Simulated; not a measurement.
## HfHCl₃O: molecular dynamics (part 1 of 4)

HfHCl₃O, computed with RKS CAM-B3LYP/def2-SVP.

It belongs to a series of runs on one base structure; here: dynamics from the start. Figures and captions count atoms from 1; the log counts them from 0 in places.

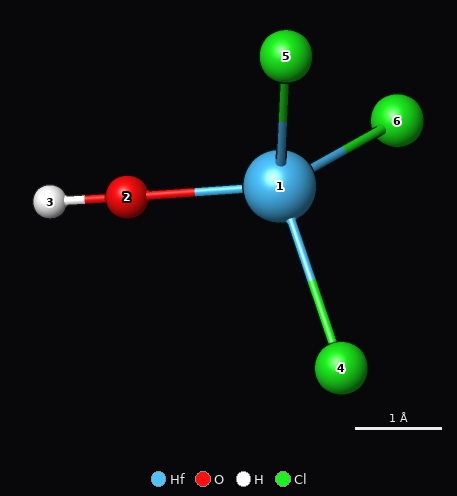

Fig. 1: The structure as given in the input (ball-and-stick view, seen at a tilt; atoms are numbered from 1 in the order of the input). Sticks mark near contacts. Bond lengths as drawn: Cl–Hf 2.35 Å, Hf–O 1.89 Å and H–O 0.96 Å.

**The input**
```yaml
crystal:
  periodic: [false, false, false]
  atoms:
    - { symbol: Hf, position_ang: [-0.100832, -0.03119, -0.07759] }
    - { symbol: O, position_ang: [-0.322212, -0.099914, 1.797774] }
    - { symbol: H, position_ang: [-0.444877, -0.138931, 2.748107] }
    - { symbol: Cl, position_ang: [2.193997, -0.006974, -0.580067] }
    - { symbol: Cl, position_ang: [-1.121639, 1.919949, -0.89572] }
    - { symbol: Cl, position_ang: [-1.111338, -1.924339, -1.033004] }
basis:
  gaussian: { orbitals: def2-SVP }
hamiltonian:
  xc: cam_b3lyp
md:
  timestep: 0.5
  n_steps: 150
  ensemble: nvt_nose_hoover
  temperature: 300.0
  initial_velocities: maxwell_boltzmann
  seed: 766821
  nose_hoover: { tau: 100.0, chain_length: 3 }
```

Hardware: 2 threads of Intel Xeon (Granite Rapids), 16 GiB of memory available, shared host.

Launched with:
```bash
dft run input.yaml --threads 2 --pin off --max-ram 3072MiB --backend cpu --events-out ev --progress --plain --runs-dir out
```

**The program's output**
```
Engine: dft, x86_64-unknown-linux-gnu
Functional definition: CAM-B3LYP
  parameter alpha = 0.19
  parameter beta = 0.46
  parameter omega = 0.33/bohr
  parameter ac = 0.81
  exchange = (1 - alpha - beta)*b88_x + beta*b88_x_sr(omega) + alpha*exact_x + beta*exact_x_lr(omega)
  correlation = (1 - ac)*vwn5_c + ac*lyp_c
1047 factors; integrals over basis functions are off by at most 3.1e-4 eV
333 factors; integrals over basis functions are off by at most 6.2e-6 eV
mean field evaluation 1: about -40926.4366 eV, gradient 5.5e1 eV
mean field evaluation 2: about -40910.7763 eV, gradient 1.1e2 eV
mean field evaluation 4: about -40932.4287 eV, gradient 2.3e0 eV
mean field evaluation 8: about -40932.4685 eV, gradient 3.8e-2 eV
mean field evaluation 16: about -40932.4685 eV, gradient 3.9e-5 eV
mean field -40932.46850365 eV, -1504.2404724856 hartree, gradient 3.9e-5 eV, S^2 0.000000; 0 other end points of the search recorded, 0 dependent functions left out
the calculation of the forces begins
reference -40932.46866085 eV, -1504.2404782626 hartree; 36, 36 occupied and 69, 69 virtual orbitals, 1047 factors
md step     0: t =     0.00 fs  T =   300.0 K  F+E_penalty+E_count = -40932.46850365 eV  E_kin = 0.155112 eV  conserved = -40932.31339165 eV  (27 SCF iters)
these checks for a lower state are left out or cut short: starts, cluster_reference, orbital_swaps, neighbouring_geometries, increment
1047 factors; integrals over basis functions are off by at most 3.1e-4 eV
333 factors; integrals over basis functions are off by at most 6.2e-6 eV
mean field -40932.46782706 eV, -1504.2404476212 hartree, gradient 1.0e-5 eV, S^2 0.000000; 0 other end points of the search recorded, 0 dependent functions left out
the calculation of the forces begins
reference -40932.46798421 eV, -1504.2404533964 hartree; 36, 36 occupied and 69, 69 virtual orbitals, 1047 factors
md step     1: t =     0.50 fs  T =   298.7 K  F+E_penalty+E_count = -40932.46782706 eV  E_kin = 0.154456 eV  conserved = -40932.31337113 eV  (34 SCF iters)
[... from here on the SCF iterations and repeated set-up lines of each step are left out, up to the last step ...]
md step     2: t =     1.00 fs  T =   295.7 K  F+E_penalty+E_count = -40932.46621762 eV  E_kin = 0.152888 eV  conserved = -40932.31332953 eV  (34 SCF iters)
md step     3: t =     1.50 fs  T =   292.1 K  F+E_penalty+E_count = -40932.46431564 eV  E_kin = 0.151027 eV  conserved = -40932.31328889 eV  (34 SCF iters)
md step     4: t =     2.00 fs  T =   289.1 K  F+E_penalty+E_count = -40932.46275204 eV  E_kin = 0.149484 eV  conserved = -40932.31326880 eV  (34 SCF iters)
md step     5: t =     2.50 fs  T =   287.3 K  F+E_penalty+E_count = -40932.46183857 eV  E_kin = 0.148561 eV  conserved = -40932.31327863 eV  (34 SCF iters)
md step     6: t =     3.00 fs  T =   286.5 K  F+E_penalty+E_count = -40932.46142120 eV  E_kin = 0.148109 eV  conserved = -40932.31331387 eV  (34 SCF iters)
md step     7: t =     3.50 fs  T =   285.5 K  F+E_penalty+E_count = -40932.46095393 eV  E_kin = 0.147600 eV  conserved = -40932.31335744 eV  (34 SCF iters)
md step     8: t =     4.00 fs  T =   283.1 K  F+E_penalty+E_count = -40932.45976582 eV  E_kin = 0.146384 eV  conserved = -40932.31338690 eV  (34 SCF iters)
md step     9: t =     4.50 fs  T =   278.6 K  F+E_penalty+E_count = -40932.45741037 eV  E_kin = 0.144032 eV  conserved = -40932.31338493 eV  (34 SCF iters)
md step    10: t =     5.00 fs  T =   271.9 K  F+E_penalty+E_count = -40932.45392948 eV  E_kin = 0.140589 eV  conserved = -40932.31334999 eV  (34 SCF iters)
md step    11: t =     5.50 fs  T =   264.2 K  F+E_penalty+E_count = -40932.44987006 eV  E_kin = 0.136582 eV  conserved = -40932.31330007 eV  (34 SCF iters)
md step    12: t =     6.00 fs  T =   256.8 K  F+E_penalty+E_count = -40932.44600302 eV  E_kin = 0.132755 eV  conserved = -40932.31326409 eV  (34 SCF iters)
md step    13: t =     6.50 fs  T =   250.7 K  F+E_penalty+E_count = -40932.44288119 eV  E_kin = 0.129638 eV  conserved = -40932.31326364 eV  (34 SCF iters)
md step    14: t =     7.00 fs  T =   246.1 K  F+E_penalty+E_count = -40932.44051063 eV  E_kin = 0.127238 eV  conserved = -40932.31329862 eV  (34 SCF iters)
md step    15: t =     7.50 fs  T =   241.8 K  F+E_penalty+E_count = -40932.43835613 eV  E_kin = 0.125043 eV  conserved = -40932.31334654 eV  (34 SCF iters)
md step    16: t =     8.00 fs  T =   236.6 K  F+E_penalty+E_count = -40932.43567967 eV  E_kin = 0.122342 eV  conserved = -40932.31337860 eV  (29 SCF iters)
md step    17: t =     8.50 fs  T =   229.5 K  F+E_penalty+E_count = -40932.43198067 eV  E_kin = 0.118653 eV  conserved = -40932.31337741 eV  (34 SCF iters)
md step    18: t =     9.00 fs  T =   220.5 K  F+E_penalty+E_count = -40932.42726783 eV  E_kin = 0.113982 eV  conserved = -40932.31334522 eV  (34 SCF iters)
md step    19: t =     9.50 fs  T =   210.4 K  F+E_penalty+E_count = -40932.42203171 eV  E_kin = 0.108802 eV  conserved = -40932.31329977 eV  (34 SCF iters)
md step    20: t =    10.00 fs  T =   200.7 K  F+E_penalty+E_count = -40932.41697412 eV  E_kin = 0.103793 eV  conserved = -40932.31326353 eV  (34 SCF iters)
md step    21: t =    10.50 fs  T =   192.4 K  F+E_penalty+E_count = -40932.41265811 eV  E_kin = 0.099500 eV  conserved = -40932.31325313 eV  (34 SCF iters)
md step    22: t =    11.00 fs  T =   185.8 K  F+E_penalty+E_count = -40932.40924633 eV  E_kin = 0.096083 eV  conserved = -40932.31327278 eV  (34 SCF iters)
md step    23: t =    11.50 fs  T =   180.3 K  F+E_penalty+E_count = -40932.40643483 eV  E_kin = 0.093248 eV  conserved = -40932.31331262 eV  (34 SCF iters)
md step    24: t =    12.00 fs  T =   174.8 K  F+E_penalty+E_count = -40932.40360816 eV  E_kin = 0.090398 eV  conserved = -40932.31335254 eV  (34 SCF iters)
md step    25: t =    12.50 fs  T =   168.2 K  F+E_penalty+E_count = -40932.40015506 eV  E_kin = 0.086946 eV  conserved = -40932.31337054 eV  (34 SCF iters)
md step    26: t =    13.00 fs  T =   159.8 K  F+E_penalty+E_count = -40932.39580839 eV  E_kin = 0.082635 eV  conserved = -40932.31335424 eV  (34 SCF iters)
md step    27: t =    13.50 fs  T =   150.3 K  F+E_penalty+E_count = -40932.39083133 eV  E_kin = 0.077723 eV  conserved = -40932.31330967 eV  (34 SCF iters)
md step    28: t =    14.00 fs  T =   141.0 K  F+E_penalty+E_count = -40932.38591716 eV  E_kin = 0.072878 eV  conserved = -40932.31326083 eV  (34 SCF iters)
md step    29: t =    14.50 fs  T =   133.1 K  F+E_penalty+E_count = -40932.38181871 eV  E_kin = 0.068826 eV  conserved = -40932.31323634 eV  (34 SCF iters)
md step    30: t =    15.00 fs  T =   127.5 K  F+E_penalty+E_count = -40932.37891242 eV  E_kin = 0.065928 eV  conserved = -40932.31325072 eV  (34 SCF iters)
md step    31: t =    15.50 fs  T =   123.7 K  F+E_penalty+E_count = -40932.37697893 eV  E_kin = 0.063974 eV  conserved = -40932.31329412 eV  (34 SCF iters)
md step    32: t =    16.00 fs  T =   120.5 K  F+E_penalty+E_count = -40932.37535152 eV  E_kin = 0.062326 eV  conserved = -40932.31333932 eV  (34 SCF iters)
md step    33: t =    16.50 fs  T =   116.6 K  F+E_penalty+E_count = -40932.37332952 eV  E_kin = 0.060309 eV  conserved = -40932.31335999 eV  (34 SCF iters)
md step    34: t =    17.00 fs  T =   111.4 K  F+E_penalty+E_count = -40932.37058382 eV  E_kin = 0.057605 eV  conserved = -40932.31334591 eV  (29 SCF iters)
md step    35: t =    17.50 fs  T =   105.2 K  F+E_penalty+E_count = -40932.36732007 eV  E_kin = 0.054407 eV  conserved = -40932.31330636 eV  (34 SCF iters)
md step    36: t =    18.00 fs  T =    99.2 K  F+E_penalty+E_count = -40932.36414264 eV  E_kin = 0.051301 eV  conserved = -40932.31326241 eV  (34 SCF iters)
md step    37: t =    18.50 fs  T =    94.7 K  F+E_penalty+E_count = -40932.36173053 eV  E_kin = 0.048944 eV  conserved = -40932.31323547 eV  (26 SCF iters)
md step    38: t =    19.00 fs  T =    92.3 K  F+E_penalty+E_count = -40932.36050219 eV  E_kin = 0.047741 eV  conserved = -40932.31323795 eV  (26 SCF iters)
md step    39: t =    19.50 fs  T =    92.2 K  F+E_penalty+E_count = -40932.36041954 eV  E_kin = 0.047658 eV  conserved = -40932.31326852 eV  (25 SCF iters)
md step    40: t =    20.00 fs  T =    93.3 K  F+E_penalty+E_count = -40932.36100875 eV  E_kin = 0.048234 eV  conserved = -40932.31331261 eV  (26 SCF iters)
md step    41: t =    20.50 fs  T =    94.4 K  F+E_penalty+E_count = -40932.36158991 eV  E_kin = 0.048814 eV  conserved = -40932.31334799 eV  (26 SCF iters)
md step    42: t =    21.00 fs  T =    94.5 K  F+E_penalty+E_count = -40932.36162389 eV  E_kin = 0.048876 eV  conserved = -40932.31335488 eV  (26 SCF iters)
md step    43: t =    21.50 fs  T =    93.5 K  F+E_penalty+E_count = -40932.36101571 eV  E_kin = 0.048333 eV  conserved = -40932.31332727 eV  (26 SCF iters)
md step    44: t =    22.00 fs  T =    92.1 K  F+E_penalty+E_count = -40932.36020034 eV  E_kin = 0.047604 eV  conserved = -40932.31327905 eV  (26 SCF iters)
md step    45: t =    22.50 fs  T =    91.7 K  F+E_penalty+E_count = -40932.35992377 eV  E_kin = 0.047408 eV  conserved = -40932.31323833 eV  (26 SCF iters)
md step    46: t =    23.00 fs  T =    93.5 K  F+E_penalty+E_count = -40932.36081167 eV  E_kin = 0.048345 eV  conserved = -40932.31323050 eV  (34 SCF iters)
md step    47: t =    23.50 fs  T =    97.7 K  F+E_penalty+E_count = -40932.36298411 eV  E_kin = 0.050532 eV  conserved = -40932.31326091 eV  (34 SCF iters)
md step    48: t =    24.00 fs  T =   103.5 K  F+E_penalty+E_count = -40932.36597421 eV  E_kin = 0.053520 eV  conserved = -40932.31331107 eV  (34 SCF iters)
md step    49: t =    24.50 fs  T =   109.4 K  F+E_penalty+E_count = -40932.36900784 eV  E_kin = 0.056567 eV  conserved = -40932.31335149 eV  (34 SCF iters)
md step    50: t =    25.00 fs  T =   114.2 K  F+E_penalty+E_count = -40932.37145281 eV  E_kin = 0.059061 eV  conserved = -40932.31336073 eV  (34 SCF iters)
md step    51: t =    25.50 fs  T =   117.7 K  F+E_penalty+E_count = -40932.37315248 eV  E_kin = 0.060847 eV  conserved = -40932.31333652 eV  (34 SCF iters)
md step    52: t =    26.00 fs  T =   120.4 K  F+E_penalty+E_count = -40932.37446860 eV  E_kin = 0.062271 eV  conserved = -40932.31329407 eV  (34 SCF iters)
md step    53: t =    26.50 fs  T =   123.7 K  F+E_penalty+E_count = -40932.37605126 eV  E_kin = 0.063962 eV  conserved = -40932.31325615 eV  (34 SCF iters)
md step    54: t =    27.00 fs  T =   128.6 K  F+E_penalty+E_count = -40932.37848667 eV  E_kin = 0.066485 eV  conserved = -40932.31324165 eV  (29 SCF iters)
md step    55: t =    27.50 fs  T =   135.5 K  F+E_penalty+E_count = -40932.38199995 eV  E_kin = 0.070062 eV  conserved = -40932.31325790 eV  (34 SCF iters)
md step    56: t =    28.00 fs  T =   144.0 K  F+E_penalty+E_count = -40932.38633829 eV  E_kin = 0.074446 eV  conserved = -40932.31329801 eV  (34 SCF iters)
md step    57: t =    28.50 fs  T =   152.9 K  F+E_penalty+E_count = -40932.39087962 eV  E_kin = 0.079035 eV  conserved = -40932.31334332 eV  (34 SCF iters)
md step    58: t =    29.00 fs  T =   160.8 K  F+E_penalty+E_count = -40932.39492542 eV  E_kin = 0.083154 eV  conserved = -40932.31337101 eV  (34 SCF iters)
md step    59: t =    29.50 fs  T =   167.1 K  F+E_penalty+E_count = -40932.39805499 eV  E_kin = 0.086397 eV  conserved = -40932.31336532 eV  (34 SCF iters)
md step    60: t =    30.00 fs  T =   171.9 K  F+E_penalty+E_count = -40932.40036455 eV  E_kin = 0.088858 eV  conserved = -40932.31332779 eV  (34 SCF iters)
md step    61: t =    30.50 fs  T =   176.2 K  F+E_penalty+E_count = -40932.40243645 eV  E_kin = 0.091096 eV  conserved = -40932.31327951 eV  (34 SCF iters)
md step    62: t =    31.00 fs  T =   181.5 K  F+E_penalty+E_count = -40932.40501276 eV  E_kin = 0.093826 eV  conserved = -40932.31325011 eV  (34 SCF iters)
md step    63: t =    31.50 fs  T =   188.5 K  F+E_penalty+E_count = -40932.40854313 eV  E_kin = 0.097478 eV  conserved = -40932.31325886 eV  (34 SCF iters)
md step    64: t =    32.00 fs  T =   197.1 K  F+E_penalty+E_count = -40932.41289262 eV  E_kin = 0.101923 eV  conserved = -40932.31330115 eV  (34 SCF iters)
md step    65: t =    32.50 fs  T =   206.0 K  F+E_penalty+E_count = -40932.41741052 eV  E_kin = 0.106536 eV  conserved = -40932.31335177 eV  (34 SCF iters)
md step    66: t =    33.00 fs  T =   213.8 K  F+E_penalty+E_count = -40932.42131234 eV  E_kin = 0.110562 eV  conserved = -40932.31338205 eV  (34 SCF iters)
md step    67: t =    33.50 fs  T =   219.6 K  F+E_penalty+E_count = -40932.42411920 eV  E_kin = 0.113534 eV  conserved = -40932.31337732 eV  (34 SCF iters)
md step    68: t =    34.00 fs  T =   223.4 K  F+E_penalty+E_count = -40932.42588975 eV  E_kin = 0.115505 eV  conserved = -40932.31334303 eV  (34 SCF iters)
md step    69: t =    34.50 fs  T =   226.2 K  F+E_penalty+E_count = -40932.42714386 eV  E_kin = 0.116974 eV  conserved = -40932.31329892 eV  (34 SCF iters)
md step    70: t =    35.00 fs  T =   229.4 K  F+E_penalty+E_count = -40932.42856059 eV  E_kin = 0.118596 eV  conserved = -40932.31326758 eV  (34 SCF iters)
md step    71: t =    35.50 fs  T =   233.7 K  F+E_penalty+E_count = -40932.43062530 eV  E_kin = 0.120844 eV  conserved = -40932.31326421 eV  (34 SCF iters)
md step    72: t =    36.00 fs  T =   239.4 K  F+E_penalty+E_count = -40932.43338975 eV  E_kin = 0.123766 eV  conserved = -40932.31329079 eV  (28 SCF iters)
md step    73: t =    36.50 fs  T =   245.6 K  F+E_penalty+E_count = -40932.43644094 eV  E_kin = 0.126964 eV  conserved = -40932.31333502 eV  (34 SCF iters)
md step    74: t =    37.00 fs  T =   251.0 K  F+E_penalty+E_count = -40932.43909204 eV  E_kin = 0.129771 eV  conserved = -40932.31337547 eV  (34 SCF iters)
md step    75: t =    37.50 fs  T =   254.5 K  F+E_penalty+E_count = -40932.44071894 eV  E_kin = 0.131585 eV  conserved = -40932.31339050 eV  (34 SCF iters)
md step    76: t =    38.00 fs  T =   255.7 K  F+E_penalty+E_count = -40932.44109469 eV  E_kin = 0.132186 eV  conserved = -40932.31336997 eV  (34 SCF iters)
md step    77: t =    38.50 fs  T =   255.1 K  F+E_penalty+E_count = -40932.44054030 eV  E_kin = 0.131885 eV  conserved = -40932.31332337 eV  (34 SCF iters)
md step    78: t =    39.00 fs  T =   254.1 K  F+E_penalty+E_count = -40932.43977316 eV  E_kin = 0.131372 eV  conserved = -40932.31327729 eV  (34 SCF iters)
md step    79: t =    39.50 fs  T =   254.0 K  F+E_penalty+E_count = -40932.43949995 eV  E_kin = 0.131324 eV  conserved = -40932.31325970 eV  (34 SCF iters)
md step    80: t =    40.00 fs  T =   255.3 K  F+E_penalty+E_count = -40932.43998891 eV  E_kin = 0.132001 eV  conserved = -40932.31328195 eV  (34 SCF iters)
md step    81: t =    40.50 fs  T =   257.4 K  F+E_penalty+E_count = -40932.44090060 eV  E_kin = 0.133078 eV  conserved = -40932.31332986 eV  (34 SCF iters)
md step    82: t =    41.00 fs  T =   258.9 K  F+E_penalty+E_count = -40932.44149789 eV  E_kin = 0.133847 eV  conserved = -40932.31337449 eV  (34 SCF iters)
md step    83: t =    41.50 fs  T =   258.5 K  F+E_penalty+E_count = -40932.44108727 eV  E_kin = 0.133638 eV  conserved = -40932.31339061 eV  (34 SCF iters)
md step    84: t =    42.00 fs  T =   255.7 K  F+E_penalty+E_count = -40932.43940692 eV  E_kin = 0.132194 eV  conserved = -40932.31337139 eV  (34 SCF iters)
md step    85: t =    42.50 fs  T =   251.0 K  F+E_penalty+E_count = -40932.43674237 eV  E_kin = 0.129788 eV  conserved = -40932.31332879 eV  (34 SCF iters)
md step    86: t =    43.00 fs  T =   245.7 K  F+E_penalty+E_count = -40932.43374683 eV  E_kin = 0.127050 eV  conserved = -40932.31328515 eV  (34 SCF iters)
md step    87: t =    43.50 fs  T =   241.1 K  F+E_penalty+E_count = -40932.43109568 eV  E_kin = 0.124633 eV  conserved = -40932.31326107 eV  (34 SCF iters)
md step    88: t =    44.00 fs  T =   237.7 K  F+E_penalty+E_count = -40932.42915893 eV  E_kin = 0.122898 eV  conserved = -40932.31326790 eV  (34 SCF iters)
md step    89: t =    44.50 fs  T =   235.5 K  F+E_penalty+E_count = -40932.42782935 eV  E_kin = 0.121742 eV  conserved = -40932.31330182 eV  (28 SCF iters)
md step    90: t =    45.00 fs  T =   233.4 K  F+E_penalty+E_count = -40932.42657831 eV  E_kin = 0.120654 eV  conserved = -40932.31334640 eV  (34 SCF iters)
md step    91: t =    45.50 fs  T =   230.1 K  F+E_penalty+E_count = -40932.42471401 eV  E_kin = 0.118965 eV  conserved = -40932.31337867 eV  (34 SCF iters)
md step    92: t =    46.00 fs  T =   224.7 K  F+E_penalty+E_count = -40932.42173956 eV  E_kin = 0.116195 eV  conserved = -40932.31337950 eV  (34 SCF iters)
md step    93: t =    46.50 fs  T =   217.3 K  F+E_penalty+E_count = -40932.41764328 eV  E_kin = 0.112333 eV  conserved = -40932.31334561 eV  (34 SCF iters)
```

Timing: the CAM-B3LYP/def2-SVP dynamics run behind this (6 atoms in its input) needed 6.1 min of wall time on 2 threads of Intel Xeon 6975P-C (Granite Rapids). The machine was shared, so the time is rough. The program was a development build.
